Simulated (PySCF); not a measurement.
**NMR shielding calculation of Si₃NH₉O**

- system: Si₃NH₉O
- method: GIAO PBE0/pcSseg-1 NMR shielding, non-relativistic, gas phase (PySCF 2.14.0)

The geometry comes from this level: GFN2-xTB, MD frame at 425 fs, 400 K. It belongs to a series of runs on one base structure; here: MD frame at 425 fs, 400 K. Figures and captions count atoms from 1; the log counts them from 0 in places.

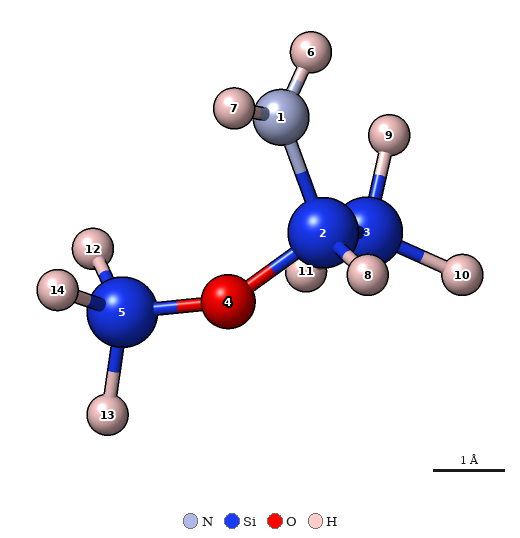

Figure 1. The structure (ball-and-stick view, seen at a tilt; atoms are numbered from 1 in the order of the input). Bond lengths as drawn: H–N 1.04 to 1.09 Å, H–Si 1.38 to 1.51 Å, N–Si 1.77 Å, O–Si 1.59 to 1.66 Å and Si–Si 2.32 Å.

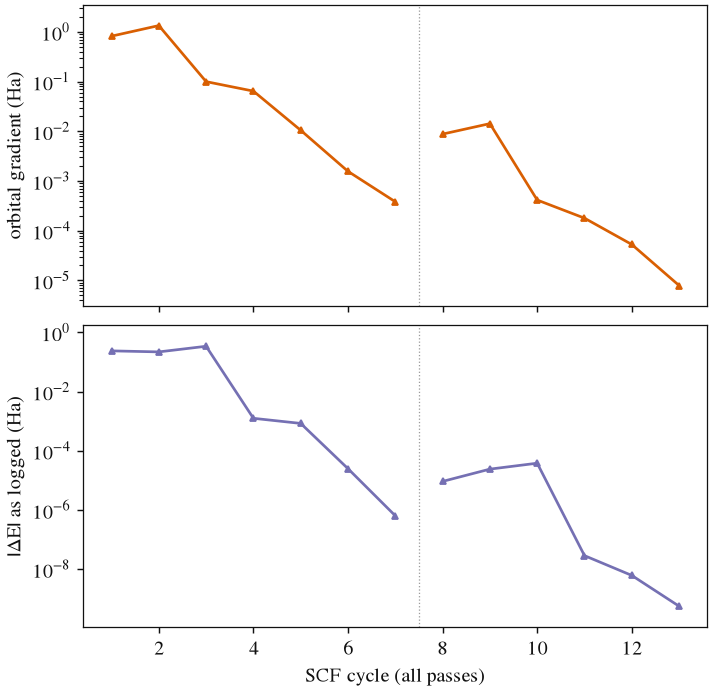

Figure 2. Convergence of the self-consistent field: orbital gradient and size of the energy change against the SCF cycle. The dotted line marks the change from a coarse to the final integration grid. The first 7 cycles use a coarse grid, the final grid takes over at cycle 8, and the field converges after 13 cycles in all.

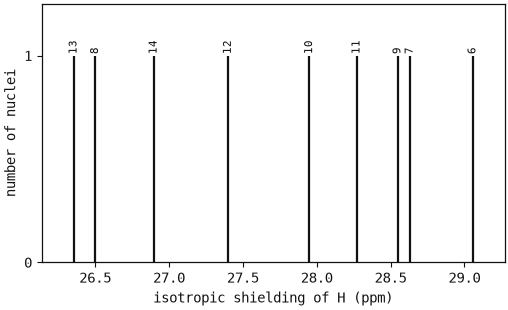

Figure 3. Isotropic shieldings of the hydrogen nuclei in this fixed geometry, labelled by atom number; shielding grows to the right, so chemical shift grows to the left. The least shielded is H13 (26.4 ppm), the most shielded H6 (29.1 ppm).

The input and output of the run follow.

Input
```
{"job": {"kind": "nmr", "xc": "PBE0", "basis": "pcSseg-1", "pop": false}, "charge": 0, "multiplicity": 1}
N     -1.004600    -1.525400     1.246200
Si    -0.339100     0.062600     0.847000
Si    -1.239400     0.592200    -1.219300
O      1.248500    -0.199800     0.429700
Si     2.268300    -1.131300    -0.352100
H     -1.986400    -1.864300     1.198200
H     -0.459200    -2.118800     1.973000
H     -0.120400     0.881400     1.959300
H     -2.497400    -0.139000    -1.394600
H     -1.798800     1.981000    -1.334300
H     -0.480100     0.412000    -2.449000
H      1.722700    -2.017900    -1.263400
H      3.348700    -0.241700    -0.914800
H      2.906900    -2.046800     0.592800
```

The first line tells a small driver script what to run in PySCF; the rest is the geometry in Å.

Launched with:
```bash
OMP_NUM_THREADS=1 python <driver script> task.json out
```

Log
```
coarse grid: 12600 points
cycle   1  E = -1003.2063471239  dE =  2.387e-01  |g| = 8.227e-01  |ddm| = 3.330e+00
cycle   2  E = -1002.9859287889  dE =  2.204e-01  |g| = 1.343e+00  |ddm| = 1.792e+00
cycle   3  E = -1003.3275236497  dE = -3.416e-01  |g| = 1.000e-01  |ddm| = 1.318e+00
cycle   4  E = -1003.3287765994  dE = -1.253e-03  |g| = 6.447e-02  |ddm| = 1.309e-01
cycle   5  E = -1003.3296187980  dE = -8.422e-04  |g| = 1.050e-02  |ddm| = 5.960e-02
cycle   6  E = -1003.3296436187  dE = -2.482e-05  |g| = 1.567e-03  |ddm| = 1.345e-02
cycle   7  E = -1003.3296442539  dE = -6.352e-07  |g| = 3.829e-04  |ddm| = 2.434e-03
final grid: 106328 points
cycle   8  E = -1003.3634235932  dE = -9.222e-06  |g| = 8.809e-03  |ddm| = 1.451e-02
cycle   9  E = -1003.3633996016  dE =  2.399e-05  |g| = 1.430e-02  |ddm| = 1.635e-02
cycle  10  E = -1003.3634376286  dE = -3.803e-05  |g| = 4.150e-04  |ddm| = 1.050e-02
cycle  11  E = -1003.3634376571  dE = -2.851e-08  |g| = 1.792e-04  |ddm| = 5.792e-04
cycle  12  E = -1003.3634376632  dE = -6.108e-09  |g| = 5.293e-05  |ddm| = 1.954e-04
cycle  13  E = -1003.3634376638  dE = -5.562e-10  |g| = 7.906e-06  |ddm| = 5.088e-05
converged SCF energy = -1003.3634376638

GIAO shielding tensors (ppm)
atom      isotropic    diamagn.    paramagn.     s11        s22        s33       span
  0 N      214.076     318.952    -104.876    176.611    217.810    247.806     71.195
  1 Si     358.495     878.750    -520.255    340.119    357.543    377.822     37.703
  2 Si     474.774     881.031    -406.256    442.584    484.424    497.316     54.732
  3 O      297.907     400.232    -102.325    234.428    287.628    371.664    137.237
  4 Si     404.121     879.995    -475.874    360.252    362.810    489.301    129.050
  5 H       29.055      29.610      -0.554     23.190     25.352     38.624     15.434
  6 H       28.629      27.684       0.945     21.918     26.046     37.924     16.006
  7 H       26.500      30.093      -3.593     22.660     24.574     32.265      9.604
  8 H       28.547      29.843      -1.296     24.935     27.026     33.680      8.745
  9 H       27.949      28.618      -0.669     25.038     25.272     33.538      8.501
 10 H       28.270      30.112      -1.842     24.580     26.840     33.390      8.810
 11 H       27.399      31.272      -3.873     23.977     26.087     32.133      8.155
 12 H       26.354      28.365      -2.011     23.040     24.386     31.637      8.597
 13 H       26.896      29.125      -2.229     23.451     25.105     32.132      8.681
```

Key numbers

```json
{"quantity": "outcome", "value": "converged"}
{"quantity": "total energy", "value": "−1003.363438 hartree"}
{"quantity": "HOMO", "value": "−7.45 eV"}
{"quantity": "LUMO", "value": "−0.71 eV"}
{"quantity": "dipole moment", "value": "1.93 D"}
{"quantity": "isotropic shielding, N", "value": "214.1 ppm"}
{"quantity": "isotropic shielding, Si", "value": "358.5 to 474.8 ppm"}
{"quantity": "isotropic shielding, O", "value": "297.9 ppm"}
{"quantity": "isotropic shielding, H", "value": "26.4 to 29.1 ppm"}
{"quantity": "hardware", "value": "1 CPU thread, shared host"}
{"quantity": "wall time", "value": "37 s"}
{"quantity": "peak memory", "value": "0.74 GiB"}
```

Hardware: one thread of Intel Xeon at 2.5 GHz. The machine was shared with other jobs.
